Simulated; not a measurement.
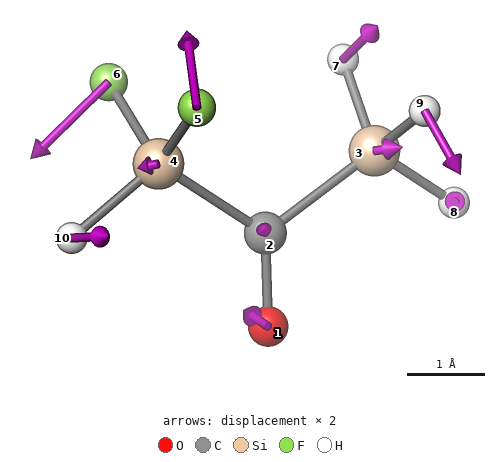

This is a relaxation of CH4F2OSi2 (coarse preliminary run). The starting structure is drawn; purple arrows show the displacements, magnified 2 times. The two geometries are superimposed by the best rigid fit.

A ball-and-stick model, seen at a tilt.

The start comes from a force field.

Theory: RKS PBE-D4/def2-SVP.

Input
```yaml
crystal:
  periodic: [false, false, false]
  atoms:
    - {symbol: O, position_ang: [-1.101000, -1.557000, 0.893500]}
    - {symbol: C, position_ang: [-0.483600, -0.626200, 0.369400]}
    - {symbol: Si, position_ang: [0.010300, -0.689400, -1.409900]}
    - {symbol: Si, position_ang: [0.152700, 0.877500, 1.297800]}
    - {symbol: F, position_ang: [1.680200, 0.987700, 1.206700]}
    - {symbol: F, position_ang: [-0.552400, 2.207300, 0.645800]}
    - {symbol: H, position_ang: [-0.296000, 0.549400, -2.130700]}
    - {symbol: H, position_ang: [-0.543300, -1.802800, -2.144500]}
    - {symbol: H, position_ang: [1.519000, -0.841800, -1.487500]}
    - {symbol: H, position_ang: [-0.302800, 0.844200, 2.762400]}
basis:
  gaussian: {orbitals: def2-SVP}
hamiltonian: {xc: pbe, dispersion: d4}
relax: {f_tol: 0.03, max_steps: 200}
```

Run as
```bash
dft run in.yaml --threads 4 --pin off --events-out ev --progress --plain --max-ram 10444MiB
```

Describe the change and its energy.

After 20 accepted moves (24 points after the start) the energy has fallen by 0.515 eV. Largest force component: 4.6 eV/Å at the start, 0.01 eV/Å at the end. The line search rejected the trial steps at points 3, 7, 8, 11 of the run, counted from 0. The forces were under the threshold at step 9 (counted from 0), but the run went on from there. The atom that moves furthest after the best rigid fit is F6 (0.73 Å). Largest moves by element: F 0.73 Å, H 0.54 Å, O 0.33 Å, Si 0.22 Å, C 0.11 Å. Among the contacts that change: C2–Si3 1.848 → 1.962 Å, Si4–F5 1.534 → 1.634 Å, C2–Si4 1.878 → 1.943 Å, Si3–H8 1.444 → 1.500 Å. Among the angles between lasting bonds that change: O1–C2–Si4 124.3° → 117.9°, Si3–C2–Si4 114.4° → 119.8°, C2–Si3–H8 114.4° → 109.9°. Among other motions, groups turn about C2–Si4 by about 35°. The run took 35 s on 4 threads of Arm Neoverse V1, on a shared host.
